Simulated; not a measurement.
Molecular dynamics, with input and output: GeH3SOF3 (part 1 of 3)

GeH3SOF3, computed with RHF/def2-SVP.

It belongs to a series of runs on one base structure; here: dynamics from the highest image of the converged band. Figures and captions count atoms from 1; the log counts them from 0 in places.

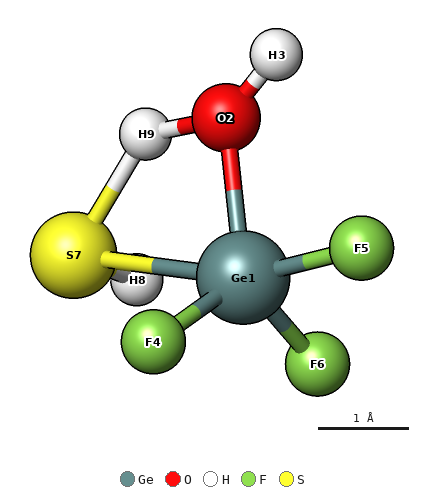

Figure 1. The input geometry (ball-and-stick view, seen at a tilt; atoms are numbered from 1 in the order of the input). Sticks mark near contacts. Bond lengths as drawn: F–Ge 1.70 to 1.72 Å, Ge–O 1.84 Å, Ge–S 2.50 Å, H–O 0.95 to 1.20 Å and H–S 1.34 to 1.64 Å.

**The input**
```yaml
crystal:
  periodic: [false, false, false]
  atoms:
    - { symbol: Ge, position_ang: [0.089961, -0.284076, 0.019407] }
    - { symbol: O, position_ang: [-0.083402, -0.233215, 1.853947] }
    - { symbol: H, position_ang: [-0.656364, 0.336508, 2.358887] }
    - { symbol: F, position_ang: [1.445002, 0.424602, -0.71297] }
    - { symbol: F, position_ang: [-0.979672, 1.048933, -0.149164] }
    - { symbol: F, position_ang: [-0.841784, -1.417334, -0.841292] }
    - { symbol: S, position_ang: [1.48707, -2.121733, 0.979081] }
    - { symbol: H, position_ang: [0.579232, -3.086553, 0.804143] }
    - { symbol: H, position_ang: [0.620958, -1.194934, 2.024263] }
basis:
  gaussian: { orbitals: def2-SVP }
hamiltonian:
  xc: hf
md:
  timestep: 0.5
  n_steps: 200
  ensemble: nve
  temperature: 100.0
  initial_velocities: maxwell_boltzmann
  seed: 3429
```

Machine: 2 threads of Arm Neoverse V1, 24 GiB of memory available, shared host.

Command:
```bash
dft run input.yaml --threads 2 --pin off --max-ram 3072MiB --backend cpu --events-out ev --progress --plain --runs-dir out
```

**Output**
```
Engine: dft, aarch64-unknown-linux-gnu
Functional definition: HF
  exchange = exact_x
  correlation = 0
1234 factors; integrals over basis functions are off by at most 4.7e-4 eV
mean field evaluation 1: about -77472.4596 eV, gradient 4.8e1 eV
mean field evaluation 2: about -77472.5231 eV, gradient 4.8e1 eV
mean field evaluation 4: about -77476.6121 eV, gradient 2.9e0 eV
mean field evaluation 8: about -77476.6491 eV, gradient 2.9e-4 eV
mean field -77476.64911553 eV, -2847.2143394368 hartree, gradient 1.5e-5 eV, S^2 0.000000; 0 other end points of the search recorded, 0 dependent functions left out
the calculation of the forces begins
reference -77476.64911553 eV, -2847.2143394368 hartree; 43, 43 occupied and 78, 78 virtual orbitals, 1234 factors
md step     0: t =     0.00 fs  T =   100.0 K  F+E_penalty+E_count = -77476.64911553 eV  E_kin = 0.090482 eV  conserved = -77476.55863353 eV  (35 SCF iters)
these checks for a lower state are left out or cut short: starts, cluster_reference, orbital_swaps, neighbouring_geometries, increment
1234 factors; integrals over basis functions are off by at most 4.7e-4 eV
mean field evaluation 16: about -77476.6485 eV, gradient 4.6e-3 eV
mean field -77476.64848598 eV, -2847.2143163012 hartree, gradient 4.8e-5 eV, S^2 0.000000; 0 other end points of the search recorded, 0 dependent functions left out
the calculation of the forces begins
reference -77476.64848598 eV, -2847.2143163012 hartree; 43, 43 occupied and 78, 78 virtual orbitals, 1234 factors
md step     1: t =     0.50 fs  T =    99.3 K  F+E_penalty+E_count = -77476.64848598 eV  E_kin = 0.089855 eV  conserved = -77476.55863063 eV  (37 SCF iters)
[... from here on the SCF iterations and repeated set-up lines of each step are left out, up to the last step ...]
md step     2: t =     1.00 fs  T =    96.8 K  F+E_penalty+E_count = -77476.64615366 eV  E_kin = 0.087543 eV  conserved = -77476.55861103 eV  (37 SCF iters)
md step     3: t =     1.50 fs  T =    92.7 K  F+E_penalty+E_count = -77476.64245184 eV  E_kin = 0.083873 eV  conserved = -77476.55857873 eV  (37 SCF iters)
md step     4: t =     2.00 fs  T =    87.7 K  F+E_penalty+E_count = -77476.63791617 eV  E_kin = 0.079377 eV  conserved = -77476.55853950 eV  (37 SCF iters)
md step     5: t =     2.50 fs  T =    82.6 K  F+E_penalty+E_count = -77476.63319433 eV  E_kin = 0.074695 eV  conserved = -77476.55849920 eV  (37 SCF iters)
md step     6: t =     3.00 fs  T =    77.9 K  F+E_penalty+E_count = -77476.62895450 eV  E_kin = 0.070492 eV  conserved = -77476.55846221 eV  (37 SCF iters)
md step     7: t =     3.50 fs  T =    74.5 K  F+E_penalty+E_count = -77476.62581637 eV  E_kin = 0.067386 eV  conserved = -77476.55843074 eV  (37 SCF iters)
md step     8: t =     4.00 fs  T =    72.8 K  F+E_penalty+E_count = -77476.62431610 eV  E_kin = 0.065911 eV  conserved = -77476.55840471 eV  (36 SCF iters)
md step     9: t =     4.50 fs  T =    73.5 K  F+E_penalty+E_count = -77476.62490357 eV  E_kin = 0.066520 eV  conserved = -77476.55838391 eV  (36 SCF iters)
md step    10: t =     5.00 fs  T =    76.9 K  F+E_penalty+E_count = -77476.62795201 eV  E_kin = 0.069584 eV  conserved = -77476.55836768 eV  (36 SCF iters)
md step    11: t =     5.50 fs  T =    83.3 K  F+E_penalty+E_count = -77476.63376572 eV  E_kin = 0.075409 eV  conserved = -77476.55835701 eV  (36 SCF iters)
md step    12: t =     6.00 fs  T =    93.1 K  F+E_penalty+E_count = -77476.64256785 eV  E_kin = 0.084214 eV  conserved = -77476.55835420 eV  (36 SCF iters)
md step    13: t =     6.50 fs  T =   106.2 K  F+E_penalty+E_count = -77476.65446800 eV  E_kin = 0.096105 eV  conserved = -77476.55836252 eV  (36 SCF iters)
md step    14: t =     7.00 fs  T =   122.7 K  F+E_penalty+E_count = -77476.66941611 eV  E_kin = 0.111031 eV  conserved = -77476.55838506 eV  (36 SCF iters)
md step    15: t =     7.50 fs  T =   142.3 K  F+E_penalty+E_count = -77476.68715618 eV  E_kin = 0.128731 eV  conserved = -77476.55842474 eV  (36 SCF iters)
md step    16: t =     8.00 fs  T =   164.3 K  F+E_penalty+E_count = -77476.70718815 eV  E_kin = 0.148706 eV  conserved = -77476.55848253 eV  (36 SCF iters)
md step    17: t =     8.50 fs  T =   188.1 K  F+E_penalty+E_count = -77476.72875178 eV  E_kin = 0.170194 eV  conserved = -77476.55855754 eV  (36 SCF iters)
md step    18: t =     9.00 fs  T =   212.4 K  F+E_penalty+E_count = -77476.75083930 eV  E_kin = 0.192193 eV  conserved = -77476.55864593 eV  (36 SCF iters)
md step    19: t =     9.50 fs  T =   236.0 K  F+E_penalty+E_count = -77476.77224988 eV  E_kin = 0.213510 eV  conserved = -77476.55874029 eV  (58 SCF iters)
md step    20: t =    10.00 fs  T =   257.4 K  F+E_penalty+E_count = -77476.79169445 eV  E_kin = 0.232864 eV  conserved = -77476.55883059 eV  (36 SCF iters)
md step    21: t =    10.50 fs  T =   275.2 K  F+E_penalty+E_count = -77476.80794655 eV  E_kin = 0.249042 eV  conserved = -77476.55890499 eV  (36 SCF iters)
md step    22: t =    11.00 fs  T =   288.5 K  F+E_penalty+E_count = -77476.82001997 eV  E_kin = 0.261068 eV  conserved = -77476.55895149 eV  (36 SCF iters)
md step    23: t =    11.50 fs  T =   296.6 K  F+E_penalty+E_count = -77476.82734191 eV  E_kin = 0.268380 eV  conserved = -77476.55896239 eV  (36 SCF iters)
md step    24: t =    12.00 fs  T =   299.4 K  F+E_penalty+E_count = -77476.82987946 eV  E_kin = 0.270946 eV  conserved = -77476.55893361 eV  (36 SCF iters)
md step    25: t =    12.50 fs  T =   297.7 K  F+E_penalty+E_count = -77476.82820486 eV  E_kin = 0.269338 eV  conserved = -77476.55886642 eV  (36 SCF iters)
md step    26: t =    13.00 fs  T =   292.6 K  F+E_penalty+E_count = -77476.82348651 eV  E_kin = 0.264721 eV  conserved = -77476.55876554 eV  (36 SCF iters)
md step    27: t =    13.50 fs  T =   286.0 K  F+E_penalty+E_count = -77476.81741099 eV  E_kin = 0.258770 eV  conserved = -77476.55864075 eV  (36 SCF iters)
md step    28: t =    14.00 fs  T =   280.2 K  F+E_penalty+E_count = -77476.81202549 eV  E_kin = 0.253519 eV  conserved = -77476.55850658 eV  (36 SCF iters)
md step    29: t =    14.50 fs  T =   277.5 K  F+E_penalty+E_count = -77476.80950287 eV  E_kin = 0.251121 eV  conserved = -77476.55838172 eV  (36 SCF iters)
md step    30: t =    15.00 fs  T =   280.2 K  F+E_penalty+E_count = -77476.81184729 eV  E_kin = 0.253562 eV  conserved = -77476.55828570 eV  (37 SCF iters)
md step    31: t =    15.50 fs  T =   290.0 K  F+E_penalty+E_count = -77476.82059114 eV  E_kin = 0.262357 eV  conserved = -77476.55823417 eV  (36 SCF iters)
md step    32: t =    16.00 fs  T =   307.6 K  F+E_penalty+E_count = -77476.83655131 eV  E_kin = 0.278316 eV  conserved = -77476.55823572 eV  (37 SCF iters)
md step    33: t =    16.50 fs  T =   333.1 K  F+E_penalty+E_count = -77476.85970156 eV  E_kin = 0.301412 eV  conserved = -77476.55828936 eV  (37 SCF iters)
md step    34: t =    17.00 fs  T =   365.6 K  F+E_penalty+E_count = -77476.88919435 eV  E_kin = 0.330810 eV  conserved = -77476.55838478 eV  (37 SCF iters)
md step    35: t =    17.50 fs  T =   403.4 K  F+E_penalty+E_count = -77476.92352655 eV  E_kin = 0.365021 eV  conserved = -77476.55850517 eV  (37 SCF iters)
md step    36: t =    18.00 fs  T =   444.5 K  F+E_penalty+E_count = -77476.96080603 eV  E_kin = 0.402175 eV  conserved = -77476.55863086 eV  (37 SCF iters)
md step    37: t =    18.50 fs  T =   486.6 K  F+E_penalty+E_count = -77476.99904953 eV  E_kin = 0.440303 eV  conserved = -77476.55874619 eV  (36 SCF iters)
md step    38: t =    19.00 fs  T =   527.8 K  F+E_penalty+E_count = -77477.03642213 eV  E_kin = 0.477579 eV  conserved = -77476.55884322 eV  (36 SCF iters)
md step    39: t =    19.50 fs  T =   566.3 K  F+E_penalty+E_count = -77477.07135724 eV  E_kin = 0.512436 eV  conserved = -77476.55892172 eV  (36 SCF iters)
md step    40: t =    20.00 fs  T =   600.8 K  F+E_penalty+E_count = -77477.10255662 eV  E_kin = 0.543571 eV  conserved = -77476.55898540 eV  (36 SCF iters)
md step    41: t =    20.50 fs  T =   629.9 K  F+E_penalty+E_count = -77477.12893985 eV  E_kin = 0.569905 eV  conserved = -77476.55903461 eV  (36 SCF iters)
md step    42: t =    21.00 fs  T =   652.7 K  F+E_penalty+E_count = -77477.14964634 eV  E_kin = 0.590584 eV  conserved = -77476.55906268 eV  (36 SCF iters)
md step    43: t =    21.50 fs  T =   668.7 K  F+E_penalty+E_count = -77477.16414374 eV  E_kin = 0.605085 eV  conserved = -77476.55905918 eV  (36 SCF iters)
md step    44: t =    22.00 fs  T =   677.9 K  F+E_penalty+E_count = -77477.17240026 eV  E_kin = 0.613385 eV  conserved = -77476.55901555 eV  (36 SCF iters)
md step    45: t =    22.50 fs  T =   680.9 K  F+E_penalty+E_count = -77477.17501992 eV  E_kin = 0.616088 eV  conserved = -77476.55893234 eV  (36 SCF iters)
md step    46: t =    23.00 fs  T =   679.1 K  F+E_penalty+E_count = -77477.17324238 eV  E_kin = 0.614423 eV  conserved = -77476.55881938 eV  (36 SCF iters)
md step    47: t =    23.50 fs  T =   674.3 K  F+E_penalty+E_count = -77477.16878906 eV  E_kin = 0.610095 eV  conserved = -77476.55869363 eV  (36 SCF iters)
md step    48: t =    24.00 fs  T =   668.7 K  F+E_penalty+E_count = -77477.16360086 eV  E_kin = 0.605028 eV  conserved = -77476.55857327 eV  (36 SCF iters)
md step    49: t =    24.50 fs  T =   664.3 K  F+E_penalty+E_count = -77477.15955154 eV  E_kin = 0.601079 eV  conserved = -77476.55847297 eV  (37 SCF iters)
md step    50: t =    25.00 fs  T =   662.9 K  F+E_penalty+E_count = -77477.15821168 eV  E_kin = 0.599810 eV  conserved = -77476.55840126 eV  (37 SCF iters)
md step    51: t =    25.50 fs  T =   665.7 K  F+E_penalty+E_count = -77477.16071026 eV  E_kin = 0.602351 eV  conserved = -77476.55835953 eV  (58 SCF iters)
md step    52: t =    26.00 fs  T =   673.5 K  F+E_penalty+E_count = -77477.16771273 eV  E_kin = 0.609370 eV  conserved = -77476.55834237 eV  (37 SCF iters)
md step    53: t =    26.50 fs  T =   686.5 K  F+E_penalty+E_count = -77477.17950494 eV  E_kin = 0.621165 eV  conserved = -77476.55834043 eV  (36 SCF iters)
md step    54: t =    27.00 fs  T =   704.9 K  F+E_penalty+E_count = -77477.19613529 eV  E_kin = 0.637790 eV  conserved = -77476.55834568 eV  (37 SCF iters)
md step    55: t =    27.50 fs  T =   728.5 K  F+E_penalty+E_count = -77477.21753166 eV  E_kin = 0.659174 eV  conserved = -77476.55835764 eV  (37 SCF iters)
md step    56: t =    28.00 fs  T =   757.2 K  F+E_penalty+E_count = -77477.24350146 eV  E_kin = 0.685116 eV  conserved = -77476.55838561 eV  (37 SCF iters)
md step    57: t =    28.50 fs  T =   790.4 K  F+E_penalty+E_count = -77477.27358166 eV  E_kin = 0.715136 eV  conserved = -77476.55844576 eV  (37 SCF iters)
md step    58: t =    29.00 fs  T =   827.0 K  F+E_penalty+E_count = -77477.30680822 eV  E_kin = 0.748260 eV  conserved = -77476.55854846 eV  (36 SCF iters)
md step    59: t =    29.50 fs  T =   865.2 K  F+E_penalty+E_count = -77477.34157927 eV  E_kin = 0.782892 eV  conserved = -77476.55868754 eV  (36 SCF iters)
md step    60: t =    30.00 fs  T =   902.9 K  F+E_penalty+E_count = -77477.37576534 eV  E_kin = 0.816926 eV  conserved = -77476.55883983 eV  (36 SCF iters)
md step    61: t =    30.50 fs  T =   937.3 K  F+E_penalty+E_count = -77477.40707618 eV  E_kin = 0.848101 eV  conserved = -77476.55897505 eV  (37 SCF iters)
md step    62: t =    31.00 fs  T =   966.4 K  F+E_penalty+E_count = -77477.43353177 eV  E_kin = 0.874463 eV  conserved = -77476.55906889 eV  (36 SCF iters)
md step    63: t =    31.50 fs  T =   988.8 K  F+E_penalty+E_count = -77477.45382914 eV  E_kin = 0.894717 eV  conserved = -77476.55911196 eV  (36 SCF iters)
md step    64: t =    32.00 fs  T =  1003.9 K  F+E_penalty+E_count = -77477.46747188 eV  E_kin = 0.908362 eV  conserved = -77476.55911010 eV  (37 SCF iters)
md step    65: t =    32.50 fs  T =  1011.9 K  F+E_penalty+E_count = -77477.47466368 eV  E_kin = 0.915586 eV  conserved = -77476.55907748 eV  (37 SCF iters)
md step    66: t =    33.00 fs  T =  1013.5 K  F+E_penalty+E_count = -77477.47607031 eV  E_kin = 0.917042 eV  conserved = -77476.55902855 eV  (37 SCF iters)
md step    67: t =    33.50 fs  T =  1009.7 K  F+E_penalty+E_count = -77477.47258445 eV  E_kin = 0.913614 eV  conserved = -77476.55897055 eV  (36 SCF iters)
md step    68: t =    34.00 fs  T =  1001.6 K  F+E_penalty+E_count = -77477.46520820 eV  E_kin = 0.906307 eV  conserved = -77476.55890070 eV  (36 SCF iters)
md step    69: t =    34.50 fs  T =   990.6 K  F+E_penalty+E_count = -77477.45510438 eV  E_kin = 0.896297 eV  conserved = -77476.55880755 eV  (37 SCF iters)
md step    70: t =    35.00 fs  T =   978.2 K  F+E_penalty+E_count = -77477.44378448 eV  E_kin = 0.885103 eV  conserved = -77476.55868119 eV  (37 SCF iters)
md step    71: t =    35.50 fs  T =   966.8 K  F+E_penalty+E_count = -77477.43328658 eV  E_kin = 0.874768 eV  conserved = -77476.55851868 eV  (37 SCF iters)
md step    72: t =    36.00 fs  T =   959.1 K  F+E_penalty+E_count = -77477.42617462 eV  E_kin = 0.867829 eV  conserved = -77476.55834519 eV  (37 SCF iters)
md step    73: t =    36.50 fs  T =   958.2 K  F+E_penalty+E_count = -77477.42516620 eV  E_kin = 0.866961 eV  conserved = -77476.55820558 eV  (37 SCF iters)
md step    74: t =    37.00 fs  T =   966.3 K  F+E_penalty+E_count = -77477.43243561 eV  E_kin = 0.874286 eV  conserved = -77476.55814993 eV  (37 SCF iters)
md step    75: t =    37.50 fs  T =   984.3 K  F+E_penalty+E_count = -77477.44883766 eV  E_kin = 0.890629 eV  conserved = -77476.55820850 eV  (38 SCF iters)
md step    76: t =    38.00 fs  T =  1011.3 K  F+E_penalty+E_count = -77477.47344172 eV  E_kin = 0.915068 eV  conserved = -77476.55837362 eV  (38 SCF iters)
md step    77: t =    38.50 fs  T =  1044.5 K  F+E_penalty+E_count = -77477.50364994 eV  E_kin = 0.945048 eV  conserved = -77476.55860218 eV  (38 SCF iters)
md step    78: t =    39.00 fs  T =  1079.8 K  F+E_penalty+E_count = -77477.53586610 eV  E_kin = 0.977030 eV  conserved = -77476.55883569 eV  (37 SCF iters)
md step    79: t =    39.50 fs  T =  1113.3 K  F+E_penalty+E_count = -77477.56640525 eV  E_kin = 1.007380 eV  conserved = -77476.55902558 eV  (37 SCF iters)
md step    80: t =    40.00 fs  T =  1141.8 K  F+E_penalty+E_count = -77477.59226091 eV  E_kin = 1.033114 eV  conserved = -77476.55914736 eV  (37 SCF iters)
md step    81: t =    40.50 fs  T =  1163.0 K  F+E_penalty+E_count = -77477.61149473 eV  E_kin = 1.052292 eV  conserved = -77476.55920243 eV  (36 SCF iters)
md step    82: t =    41.00 fs  T =  1175.9 K  F+E_penalty+E_count = -77477.62322217 eV  E_kin = 1.064015 eV  conserved = -77476.55920737 eV  (36 SCF iters)
md step    83: t =    41.50 fs  T =  1180.5 K  F+E_penalty+E_count = -77477.62734224 eV  E_kin = 1.068159 eV  conserved = -77476.55918358 eV  (60 SCF iters)
md step    84: t =    42.00 fs  T =  1177.1 K  F+E_penalty+E_count = -77477.62420540 eV  E_kin = 1.065061 eV  conserved = -77476.55914460 eV  (37 SCF iters)
md step    85: t =    42.50 fs  T =  1166.3 K  F+E_penalty+E_count = -77477.61439490 eV  E_kin = 1.055303 eV  conserved = -77476.55909203 eV  (36 SCF iters)
md step    86: t =    43.00 fs  T =  1149.0 K  F+E_penalty+E_count = -77477.59869331 eV  E_kin = 1.039675 eV  conserved = -77476.55901858 eV  (36 SCF iters)
md step    87: t =    43.50 fs  T =  1126.5 K  F+E_penalty+E_count = -77477.57819173 eV  E_kin = 1.019275 eV  conserved = -77476.55891698 eV  (37 SCF iters)
md step    88: t =    44.00 fs  T =  1100.3 K  F+E_penalty+E_count = -77477.55440399 eV  E_kin = 0.995615 eV  conserved = -77476.55878935 eV  (37 SCF iters)
md step    89: t =    44.50 fs  T =  1072.7 K  F+E_penalty+E_count = -77477.52923200 eV  E_kin = 0.970579 eV  conserved = -77476.55865252 eV  (36 SCF iters)
```
